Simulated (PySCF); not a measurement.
C$_{6}$H$_{11}$NOSi

Input

```
{"job": {"kind": "nmr", "xc": "PBE0", "basis": "pcSseg-1"}, "charge": 0, "multiplicity": 1}
C     -2.907837     0.966473     1.050677
C     -2.099590     0.197229     0.616850
C     -1.097318    -0.693713     0.058108
C     -1.532949    -1.207702    -1.318056
N      0.202846    -0.026597    -0.002229
C      0.288033     1.178180    -0.786510
C      1.268243    -0.605656     0.591965
O      1.157930    -1.655583     1.215342
Si     3.015784     0.182878     0.489730
H     -3.628657     1.614618     1.452052
H     -0.955218    -1.543891     0.738968
H     -0.750712    -1.834121    -1.740771
H     -1.735093    -0.381090    -1.995684
H     -2.439193    -1.798934    -1.216396
H      0.486585     0.958263    -1.840616
H      1.080995     1.821533    -0.409404
H     -0.658490     1.715432    -0.709960
H      3.004037     1.469249     1.193555
H      3.933169    -0.756507     1.117198
H      3.362287     0.410618    -0.917551
```

Run with:

```sh
OMP_NUM_THREADS=1 python probes_run.py task.json out
```

Geometry: GFN2-xTB.

Theory: PySCF, PBE0/pcSseg-1, SCF density, gas phase, non-relativistic.

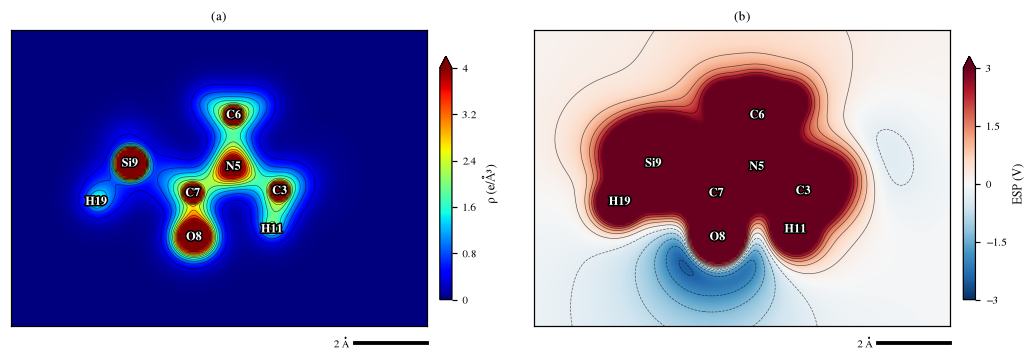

Figure 1. (a) total electron density; (b) molecular electrostatic potential on the plane of atoms N5, C7 and Si9.

**What do the fields say about this system?**

The plane passes through C, N, O, Si and H nuclei. C–O (1.23 Å): ρ is about 3.2 e/Å³ halfway. C–N (1.35 Å): ρ at the midpoint is about 2.3 e/Å³. C–Si (1.92 Å): the density is about 0.91 e/Å³ at the midpoint. C–N (1.44 Å): the density is about 1.9 e/Å³ at the midpoint. Si–H (1.46 Å): the density is about 0.83 e/Å³ at the midpoint. In this plane, outside the dense part of the molecule, the potential is most negative (−2.5 V) near O8.

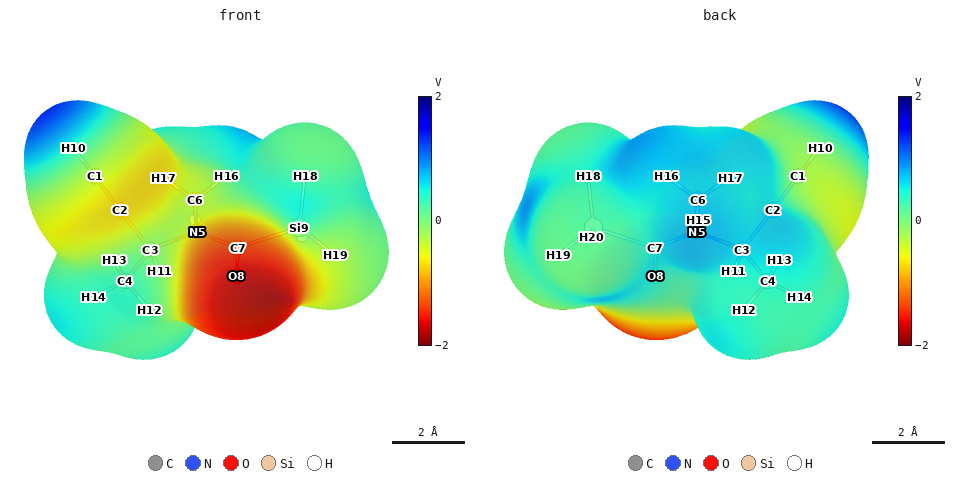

Figure 2. The molecular electrostatic potential painted on the density surface at 0.001 e/bohr³, seen from the front and from behind; red is negative and blue positive.

**Describe the electrostatic potential map.**

The most negative region (about −1.8 V) lies over O8, the most positive (about +1.2 V) over H10. O8 is a likely acceptor of a hydrogen bond.

**How polar is the molecule by this calculation?**

Its dipole moment is 3.54 D.

Run time: the PBE0/pcSseg-1 NMR shielding run behind this (20 atoms in its input) took 1.7 min (wall time) on one thread of Arm Neoverse N1, with a peak memory of 1 GiB. The host was shared with other jobs, which can slow a run.
